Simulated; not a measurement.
## What a change does: single-point calculation on C3H6O3

System: C3H6O3, SMILES COCOC=O.
Method of the first run: RKS PBE-QIDH (frozen core)/def2-TZVPP.

The geometry comes from this level: PBE0-D4/def2-TZVP. Text and figures count atoms from 1; the logs count them from 0 in places.

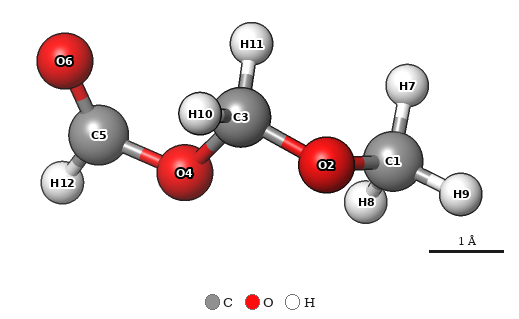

**Figure 1.** The structure as given in the input (ball-and-stick view, seen at a tilt; atoms are numbered from 1 in the order of the input).

**Input file, the first run**
```yaml
crystal:
  periodic: [false, false, false]
  atoms:
    - {symbol: C, position_ang: [-0.419462, -1.707219, 0.806609]}
    - {symbol: O, position_ang: [-0.134576, -0.434582, 1.349020]}
    - {symbol: C, position_ang: [0.461794, 0.422805, 0.471690]}
    - {symbol: O, position_ang: [-0.512857, 0.825416, -0.513690]}
    - {symbol: C, position_ang: [-0.074773, 1.672490, -1.437443]}
    - {symbol: O, position_ang: [1.035302, 2.115901, -1.507913]}
    - {symbol: H, position_ang: [0.485379, -2.162385, 0.384918]}
    - {symbol: H, position_ang: [-1.186778, -1.647118, 0.029574]}
    - {symbol: H, position_ang: [-0.783768, -2.325888, 1.625133]}
    - {symbol: H, position_ang: [0.790584, 1.304927, 1.021329]}
    - {symbol: H, position_ang: [1.307446, -0.031056, -0.060351]}
    - {symbol: H, position_ang: [-0.891291, 1.911509, -2.135075]}
basis:
  gaussian: {orbitals: def2-TZVPP}
hamiltonian: {xc: {name: PBE-QIDH}}
```

Hardware: 4 CPU threads, shared host.

**Output (the first run)**
```
Functional definition: PBE-QIDH
  parameter a = 3^(-1/3)
  parameter c = 1/3
  exchange = (1 - a)*pbe_x + a*exact_x
  correlation = (1 - c)*pbe_c + c*(mp2_os + mp2_ss)
1659 factors; integrals over basis functions are off by at most 8.3e-4 eV
mean field evaluation 1: about -9324.9723 eV, gradient 4.8e1 eV
mean field evaluation 2: about -9325.2568 eV, gradient 4.8e1 eV
mean field evaluation 4: about -9329.3374 eV, gradient 6.4e0 eV
mean field evaluation 8: about -9329.4257 eV, gradient 6.2e-1 eV
mean field evaluation 16: about -9329.4268 eV, gradient 6.9e-4 eV
mean field -9329.42679536 eV, -342.8501110170 hartree, gradient 9.9e-6 eV, S^2 0.000000; 0 other end points of the search recorded, 0 dependent functions left out
6 core orbitals not correlated: weight in the atoms' cores, before any rotation towards them, 1.000 or more for the frozen orbitals, at most 0.000 for the correlated occupied ones
reference -9329.42680753 eV, -342.8501114640 hartree; 18, 18 occupied and 246, 246 virtual orbitals, 1659 factors
second order -36.60088212 eV of doubles, -0.00000000 eV of singles
Total energy: -9341.62710157 eV, -343.2984640003 hartree
```

The input of the second run differs as follows (lines with − go, lines with + come):
```diff
-hamiltonian: {xc: {name: PBE-QIDH}}
+hamiltonian: {xc: {name: B2PLYP}}
```

How does the second run compare with the first run?

The total energies belong to different methods, so their difference says nothing on which is more stable or more accurate. The functional changes from PBE-QIDH to B2PLYP.

**Output (the second run)**
```
Functional definition: B2PLYP
  parameter a = 0.53
  parameter c = 0.27
  exchange = (1 - a)*b88_x + a*exact_x
  correlation = (1 - c)*lyp_c + c*(mp2_os + mp2_ss)
1659 factors; integrals over basis functions are off by at most 8.3e-4 eV
mean field evaluation 1: about -9330.6100 eV, gradient 5.4e1 eV
mean field evaluation 2: about -9330.8319 eV, gradient 5.4e1 eV
mean field evaluation 4: about -9335.7862 eV, gradient 9.4e0 eV
mean field evaluation 8: about -9335.9496 eV, gradient 1.0e0 eV
mean field evaluation 16: about -9335.9516 eV, gradient 7.4e-4 eV
mean field -9335.95163808 eV, -343.0898945640 hartree, gradient 3.4e-6 eV, S^2 0.000000; 0 other end points of the search recorded, 0 dependent functions left out
6 core orbitals not correlated: weight in the atoms' cores, before any rotation towards them, 1.000 or more for the frozen orbitals, at most 0.000 for the correlated occupied ones
reference -9335.95181276 eV, -343.0899009837 hartree; 18, 18 occupied and 246, 246 virtual orbitals, 1659 factors
second order -39.42103067 eV of doubles, -0.00000000 eV of singles
Total energy: -9346.59549105 eV, -343.4810489460 hartree
```

**The two runs side by side**

| quantity | the first run | the second run |
| --- | --- | --- |
| outcome | converged | converged |
| total energy (hartree) | −343.298464 | −343.481049 |
| basis functions | 270 | 270 |
| wall time (shared host) | 8 s | 8 s |
